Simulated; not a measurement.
## Run report: C₃H₄BFO₂, molecular dynamics (part 3 of 3)

Continued. System: C₃H₄BFO₂, SMILES COB1OC=C1F. Method: RKS PBE0/STO-3G. It belongs to a series of runs on one base structure; here: dynamics from the start.

Geometry of the input (Å):
```
C  -0.0606  -1.7616  -1.1351
O  -0.2337  -0.3112  -1.2212
B  -0.0529  0.3818  -0.0847
O  0.2843  -0.0694  1.2313
C  0.2153  1.3688  1.6096
C  -0.1039  1.8946  0.4034
F  -0.3310  3.1555  -0.0268
H  -0.9843  -2.2462  -1.5027
H  0.7797  -2.0577  -1.7909
H  0.1453  -2.1018  -0.1035
H  0.4074  1.6903  2.6411
```

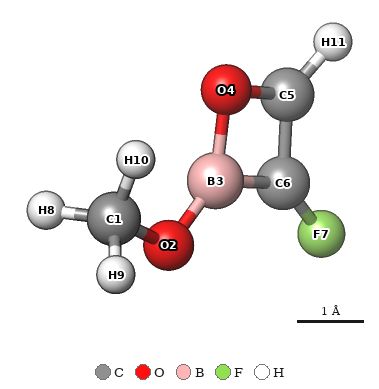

Figure 1. The geometry at step 261 of the log (ball-and-stick view, seen at a tilt; atoms are numbered from 1 in the order of the input).

**The program's output, continued**
```
md step   243: t =   121.50 fs  T =   170.8 K  F+E_penalty+E_count = -10510.51175955 eV  E_kin = 0.198674 eV  conserved = -10510.31308572 eV  (22 SCF iters)
md step   244: t =   122.00 fs  T =   168.7 K  F+E_penalty+E_count = -10510.50927484 eV  E_kin = 0.196294 eV  conserved = -10510.31298107 eV  (22 SCF iters)
md step   245: t =   122.50 fs  T =   168.5 K  F+E_penalty+E_count = -10510.50891837 eV  E_kin = 0.195992 eV  conserved = -10510.31292630 eV  (22 SCF iters)
md step   246: t =   123.00 fs  T =   170.7 K  F+E_penalty+E_count = -10510.51154588 eV  E_kin = 0.198599 eV  conserved = -10510.31294714 eV  (22 SCF iters)
md step   247: t =   123.50 fs  T =   175.2 K  F+E_penalty+E_count = -10510.51683026 eV  E_kin = 0.203785 eV  conserved = -10510.31304518 eV  (22 SCF iters)
md step   248: t =   124.00 fs  T =   180.5 K  F+E_penalty+E_count = -10510.52323371 eV  E_kin = 0.210036 eV  conserved = -10510.31319742 eV  (22 SCF iters)
md step   249: t =   124.50 fs  T =   184.8 K  F+E_penalty+E_count = -10510.52837280 eV  E_kin = 0.215011 eV  conserved = -10510.31336142 eV  (22 SCF iters)
md step   250: t =   125.00 fs  T =   185.8 K  F+E_penalty+E_count = -10510.52968745 eV  E_kin = 0.216201 eV  conserved = -10510.31348657 eV  (22 SCF iters)
md step   251: t =   125.50 fs  T =   182.0 K  F+E_penalty+E_count = -10510.52524069 eV  E_kin = 0.211713 eV  conserved = -10510.31352810 eV  (22 SCF iters)
md step   252: t =   126.00 fs  T =   172.7 K  F+E_penalty+E_count = -10510.51442136 eV  E_kin = 0.200959 eV  conserved = -10510.31346220 eV  (22 SCF iters)
md step   253: t =   126.50 fs  T =   159.0 K  F+E_penalty+E_count = -10510.49830470 eV  E_kin = 0.185006 eV  conserved = -10510.31329904 eV  (22 SCF iters)
md step   254: t =   127.00 fs  T =   143.0 K  F+E_penalty+E_count = -10510.47947986 eV  E_kin = 0.166396 eV  conserved = -10510.31308410 eV  (22 SCF iters)
md step   255: t =   127.50 fs  T =   127.6 K  F+E_penalty+E_count = -10510.46132466 eV  E_kin = 0.148439 eV  conserved = -10510.31288606 eV  (22 SCF iters)
md step   256: t =   128.00 fs  T =   115.3 K  F+E_penalty+E_count = -10510.44694031 eV  E_kin = 0.134172 eV  conserved = -10510.31276873 eV  (16 SCF iters)
md step   257: t =   128.50 fs  T =   107.8 K  F+E_penalty+E_count = -10510.43816796 eV  E_kin = 0.125405 eV  conserved = -10510.31276267 eV  (16 SCF iters)
md step   258: t =   129.00 fs  T =   105.1 K  F+E_penalty+E_count = -10510.43511865 eV  E_kin = 0.122266 eV  conserved = -10510.31285264 eV  (15 SCF iters)
md step   259: t =   129.50 fs  T =   106.1 K  F+E_penalty+E_count = -10510.43641365 eV  E_kin = 0.123429 eV  conserved = -10510.31298504 eV  (15 SCF iters)
md step   260: t =   130.00 fs  T =   109.1 K  F+E_penalty+E_count = -10510.43999103 eV  E_kin = 0.126892 eV  conserved = -10510.31309902 eV  (15 SCF iters)
md step   261: t =   130.50 fs  T =   112.5 K  F+E_penalty+E_count = -10510.44405150 eV  E_kin = 0.130899 eV  conserved =
md step   293: t =   146.50 fs  T =   123.2 K  F+E_penalty+E_count = -10510.45639735 eV  E_kin = 0.143323 eV  conserved = -10510.31307457 eV  (23 SCF iters)
md step   294: t =   147.00 fs  T =   119.4 K  F+E_penalty+E_count = -10510.45178858 eV  E_kin = 0.138863 eV  conserved = -10510.31292566 eV  (23 SCF iters)
md step   295: t =   147.50 fs  T =   118.1 K  F+E_penalty+E_count = -10510.45025480 eV  E_kin = 0.137447 eV  conserved = -10510.31280732 eV  (22 SCF iters)
md step   296: t =   148.00 fs  T =   121.1 K  F+E_penalty+E_count = -10510.45362452 eV  E_kin = 0.140852 eV  conserved = -10510.31277292 eV  (22 SCF iters)
md step   297: t =   148.50 fs  T =   128.6 K  F+E_penalty+E_count = -10510.46241762 eV  E_kin = 0.149572 eV  conserved = -10510.31284562 eV  (22 SCF iters)
md step   298: t =   149.00 fs  T =   139.7 K  F+E_penalty+E_count = -10510.47549902 eV  E_kin = 0.162495 eV  conserved = -10510.31300390 eV  (22 SCF iters)
md step   299: t =   149.50 fs  T =   152.3 K  F+E_penalty+E_count = -10510.49040126 eV  E_kin = 0.177208 eV  conserved = -10510.31319285 eV  (22 SCF iters)
these checks for a lower state are left out or cut short: stability, starts, cluster_reference, orbital_swaps, neighbouring_geometries, increment
603 factors; integrals over basis functions are off by at most 2.5e-5 eV
mean field -10510.50416874 eV, -386.2539039256 hartree, gradient 3.4e-6 eV, S^2 0.000000; 0 other end points of the search recorded, 0 dependent functions left out
the calculation of the forces begins
reference -10510.50418568 eV, -386.2539045483 hartree; 26, 26 occupied and 13, 13 virtual orbitals, 603 factors
md step   300: t =   150.00 fs  T =   164.0 K  F+E_penalty+E_count = -10510.50416874 eV  E_kin = 0.190818 eV  conserved = -10510.31335037 eV  (22 SCF iters)
```

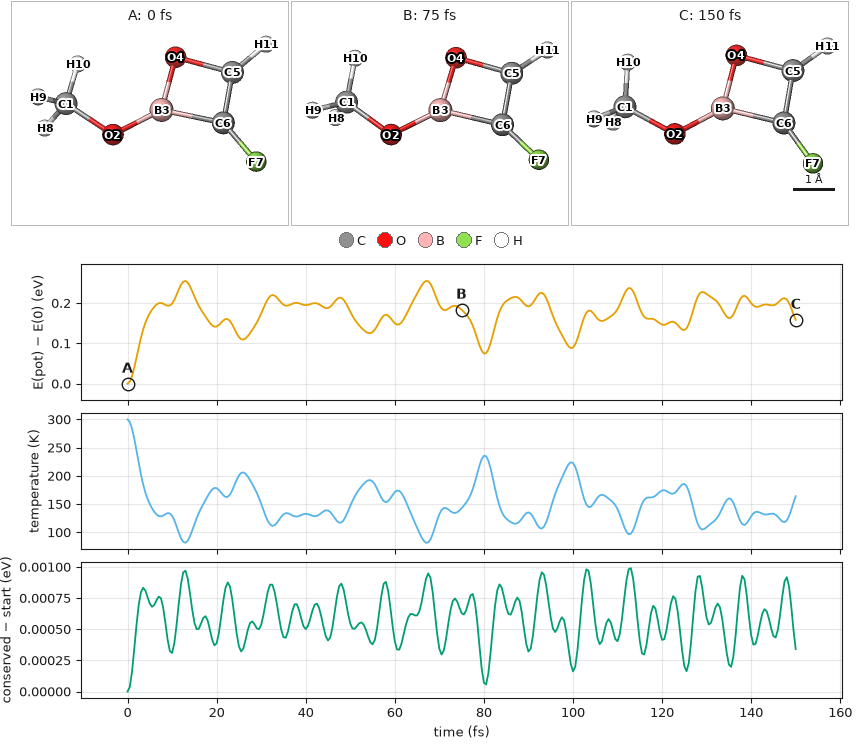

Figure 2. Frames of the molecular dynamics (ball-and-stick, seen at a tilt) above the curves, on which the letters mark them. The trajectory kept here has 301 frames over 150 fs. The temperature starts at 300 K, ranges from 82 to 300 K and averages 150 K over the second half. The potential energy ends 0.159 eV above its first value. The conserved quantity stays within 0.00099 eV. After an unweighted best fit of the last frame on the first, the root-mean-square displacement is 0.23 Å, and H10 has moved furthest (0.42 Å).

```
Total energy: -10510.50418568 eV, -386.2539045483 hartree
Atom 0 at    -0.050410    -1.727883    -1.223203 Å, force     0.044841     0.255406    -0.315031 eV/Å
Atom 1 at    -0.220962    -0.282730    -1.179105 Å, force    -0.093886     0.255821     0.319362 eV/Å
Atom 2 at    -0.082945     0.368436    -0.008668 Å, force     0.264535    -0.092941    -0.806477 eV/Å
Atom 3 at     0.268311    -0.083415     1.299206 Å, force    -0.069555     0.590074    -0.110716 eV/Å
Atom 4 at     0.253806     1.373779     1.640136 Å, force    -1.205167     0.859977    -1.081602 eV/Å
Atom 5 at    -0.114441     1.903615     0.413976 Å, force     0.760347    -2.165385     1.429504 eV/Å
Atom 6 at    -0.329291     3.113758    -0.113219 Å, force    -0.083639     0.669159     0.136725 eV/Å
Atom 7 at    -1.042934    -2.202828    -1.211799 Å, force    -0.143828    -0.231826     0.071311 eV/Å
Atom 8 at     0.437247    -1.942365    -2.186842 Å, force     0.038997    -0.221717    -0.154084 eV/Å
Atom 9 at     0.577184    -2.131142    -0.416108 Å, force     0.037529    -0.009902     0.320912 eV/Å
Atom 10 at     0.263925     1.691349     2.687329 Å, force     0.449825     0.091333     0.190097 eV/Å
Dipole moment:    -0.023010    -0.278923    -0.092998 e Å
Checks for a lower state left out: stability, starts, cluster_reference, orbital_swaps, neighbouring_geometries, increment
```

**Trajectory as extended XYZ (Å, eV, eV/Å), 9 of the 301 frames kept, from step=0 to step=300**
```
11
Properties=species:S:1:pos:R:3:forces:R:3 step=0 time_fs=0.0 energy=-10510.66269 temperature=300.0
C    -0.0606   -1.7616   -1.1351   -0.0011  -0.0113  -0.0082
O    -0.2337   -0.3112   -1.2212    0.0065  -0.0111   0.0026
B    -0.0529    0.3818   -0.0847    0.0022   0.0010   0.0040
O     0.2843   -0.0694    1.2313   -0.0048   0.0030  -0.0078
C     0.2153    1.3688    1.6096    0.0012  -0.0028  -0.0038
C    -0.1039    1.8946    0.4034   -0.0012   0.0032   0.0062
F    -0.3310    3.1555   -0.0268    0.0003  -0.0019   0.0013
H    -0.9843   -2.2462   -1.5027    0.0121   0.0065   0.0075
H     0.7797   -2.0577   -1.7909   -0.0136   0.0070   0.0096
H     0.1453   -2.1018   -0.1035   -0.0013   0.0052  -0.0095
H     0.4074    1.6903    2.6411   -0.0005   0.0011  -0.0018
11
Properties=species:S:1:pos:R:3:forces:R:3 step=38 time_fs=19.0 energy=-10510.51809 temperature=176.1
C    -0.0645   -1.7408   -1.0478   -0.0789   0.2288  -0.7877
O    -0.2266   -0.2935   -1.2983    0.1402  -0.1384   1.5897
B    -0.0420    0.3823   -0.1260   -0.1352   0.1101   0.3206
O     0.2831   -0.0762    1.2145   -0.0754   0.1728  -0.3982
C     0.2053    1.3736    1.6234   -0.1730  -0.4087  -1.6636
C    -0.1172    1.8718    0.3852    0.4342  -0.0667   1.5790
F    -0.3254    3.1378    0.0052   -0.2004   0.6970  -0.5266
H    -1.0080   -2.2557   -1.2705   -0.3027  -0.0723  -0.1081
H     0.6960   -2.0763   -1.7585    0.3430  -0.4374  -0.1856
H     0.2374   -1.9901   -0.0240    0.1558   0.0964   0.3193
H     0.4307    1.7263    2.6422   -0.1076  -0.1816  -0.1390
11
Properties=species:S:1:pos:R:3:forces:R:3 step=75 time_fs=37.5 energy=-10510.46228 temperature=128.3
C    -0.0620   -1.7556   -1.0384   -0.5409   0.5494   0.3224
O    -0.1872   -0.3109   -1.2098   -0.3220  -0.1245  -1.3935
B    -0.0630    0.4289   -0.1154    0.1586  -0.1870  -0.6481
O     0.2755   -0.1048    1.1425    0.1094  -0.0465   0.8345
C     0.2137    1.2865    1.5902   -0.6860   1.8725  -0.6696
C    -0.1099    1.9271    0.3976    0.5619  -1.5918   1.4802
F    -0.3407    3.1929   -0.0128    0.0401  -0.0525   0.2845
H    -1.0553   -2.2047   -1.1352   -0.4361  -0.2049  -0.3249
H     0.6001   -2.1566   -1.8063    0.4055  -0.1780  -0.3446
H     0.2840   -1.9964   -0.0332    0.5438  -0.2160   0.4625
H     0.3178    1.5114    2.6605    0.1657   0.1793  -0.0034
11
Properties=species:S:1:pos:R:3:forces:R:3 step=112 time_fs=56.0 energy=-10510.52000 temperature=177.8
C    -0.0672   -1.7906   -1.0568   -0.4675   0.3810   0.2606
O    -0.1980   -0.3397   -1.2845    0.1444   0.3506   0.8722
B    -0.0316    0.3932   -0.1388   -0.3122   0.4919  -0.4439
O     0.2667   -0.0649    1.1687    0.1458  -0.2313   0.5325
C     0.1791    1.3543    1.6201    0.1231   0.7301  -1.4735
C    -0.0871    1.9312    0.4089    0.1548  -2.4445   0.6553
F    -0.3375    3.1757    0.0293   -0.1595   1.3002  -0.4204
H    -1.0663   -2.2582   -1.0404   -0.1884   0.0383  -0.3548
H     0.5328   -2.2246   -1.8695    0.1621  -0.0823  -0.0422
H     0.3611   -1.9948   -0.0674    0.5213  -0.1466   0.1162
H     0.4350    1.7216    2.6183   -0.1238  -0.3873   0.2981
11
Properties=species:S:1:pos:R:3:forces:R:3 step=150 time_fs=75.0 energy=-10510.47913 temperature=142.8
C    -0.0712   -1.7845   -1.0849   -0.4038  -0.3226  -0.5443
O    -0.1951   -0.3367   -1.2631   -0.0008   0.2863   1.1199
B    -0.0273    0.3726   -0.1199   -0.1235   0.3591  -0.1438
O     0.2701   -0.0539    1.2272    0.0832  -0.5349  -0.6179
C     0.2052    1.3702    1.5783   -1.0248   0.9483  -1.1150
C    -0.1127    1.9048    0.3462    0.9888  -1.9872   2.2460
F    -0.3294    3.1782    0.0481   -0.3714   1.3489  -0.9740
H    -1.0817   -2.2511   -1.0544    0.1679   0.2112  -0.1774
H     0.4506   -2.1138   -2.0039    0.0880  -0.4797   0.3167
H     0.4479   -2.1073   -0.1607    0.2565   0.2882  -0.2032
H     0.1933    1.7194    2.6181    0.3397  -0.1176   0.0931
11
Properties=species:S:1:pos:R:3:forces:R:3 step=188 time_fs=94.0 energy=-10510.45051 temperature=118.3
C    -0.0719   -1.7807   -1.1521   -0.3906  -0.4459   0.4358
O    -0.1863   -0.3329   -1.1851   -0.2109   0.2801  -0.7769
B    -0.0416    0.3862   -0.0703   -0.0989   0.0907  -0.7625
O     0.2853   -0.0882    1.2110   -0.1047   0.7185   0.7948
C     0.1613    1.3461    1.6291    0.2890   1.0609  -2.1750
C    -0.0946    1.9302    0.3733    0.3054  -1.9775   2.6621
F    -0.3385    3.1977   -0.0286    0.0803  -0.2251   0.0401
H    -1.0973   -2.2314   -1.0720    0.5004   0.2529  -0.2906
H     0.4036   -2.0945   -2.1138   -0.1330  -0.0396   0.5665
H     0.4936   -2.1455   -0.2594    0.0764   0.1637  -0.5350
H     0.4682    1.6284    2.6470   -0.3133   0.1213   0.0408
11
Properties=species:S:1:pos:R:3:forces:R:3 step=225 time_fs=112.5 energy=-10510.42526 temperature=96.7
C    -0.0698   -1.7737   -1.1969   -0.1927   0.0993   0.9932
O    -0.2136   -0.3026   -1.2419    0.1318   0.1776   0.6742
B    -0.0423    0.3915   -0.0748    0.0364  -0.4637  -0.0235
O     0.2790   -0.0357    1.2649    0.1163  -0.7672  -0.0875
C     0.2268    1.3904    1.6745   -1.3529   0.8858  -2.4021
C    -0.1290    1.9010    0.4328    1.0497  -2.2524   1.6931
F    -0.3203    3.1035   -0.0620   -0.3929   1.9966  -0.5047
H    -1.0844   -2.2422   -1.0674    0.5969   0.2974  -0.3417
H     0.4100   -2.1401   -2.1403   -0.2642   0.3256   0.5155
H     0.5337   -2.0591   -0.2966   -0.1110  -0.1002  -0.6530
H     0.2113    1.7390    2.7129    0.3826  -0.1988   0.1364
11
Properties=species:S:1:pos:R:3:forces:R:3 step=262 time_fs=131.0 energy=-10510.44772 temperature=115.7
C    -0.0637   -1.6965   -1.1877    0.0288  -0.8852  -0.7326
O    -0.2223   -0.2598   -1.2004    0.1070  -0.0958   0.4687
B    -0.0338    0.3315   -0.0160   -0.5205   1.4238  -0.7022
O     0.2843   -0.0762    1.3041   -0.0191  -0.2135   0.0569
C     0.1721    1.3707    1.6286    0.4746   1.3652  -1.3053
C    -0.1101    1.8746    0.3756    0.3121  -2.2811   2.1053
F    -0.3240    3.1002   -0.0874   -0.1545   1.1224  -0.4419
H    -1.0659   -2.1764   -1.1374    0.2611  -0.0017   0.0101
H     0.4031   -1.9336   -2.1649   -0.0547  -0.3989   0.1779
H     0.5773   -2.0856   -0.3679   -0.1682   0.1846  -0.1058
H     0.5430    1.7923    2.5669   -0.2665  -0.2198   0.4691
11
Properties=species:S:1:pos:R:3:forces:R:3 step=300 time_fs=150.0 energy=-10510.50417 temperature=164.0
C    -0.0504   -1.7279   -1.2232    0.0448   0.2554  -0.3150
O    -0.2210   -0.2827   -1.1791   -0.0939   0.2558   0.3194
B    -0.0829    0.3684   -0.0087    0.2645  -0.0929  -0.8065
O     0.2683   -0.0834    1.2992   -0.0696   0.5901  -0.1107
C     0.2538    1.3738    1.6401   -1.2052   0.8600  -1.0816
C    -0.1144    1.9036    0.4140    0.7603  -2.1654   1.4295
F    -0.3293    3.1138   -0.1132   -0.0836   0.6692   0.1367
H    -1.0429   -2.2028   -1.2118   -0.1438  -0.2318   0.0713
H     0.4372   -1.9424   -2.1868    0.0390  -0.2217  -0.1541
H     0.5772   -2.1311   -0.4161    0.0375  -0.0099   0.3209
H     0.2639    1.6913    2.6873    0.4498   0.0913   0.1901
```

**Summary**

| quantity | value |
| --- | --- |
| outcome | finished |
| mean temperature over the second half | 150 K |
| trajectory | 300 steps, 150 fs |
| ensemble | nve |
| temperature in the input | 300.0 K |
| time step | 0.5 fs |
| potential energy (last step) | −10510.5042 eV |
| mean-field energy (last step) | −10510.5042 eV |
| largest force (length of the vector) (last step) | 2.704 eV/Å |
| wall time | 8.2 min |
| peak memory | 0.09 GiB |

So short a trajectory is not equilibrated.
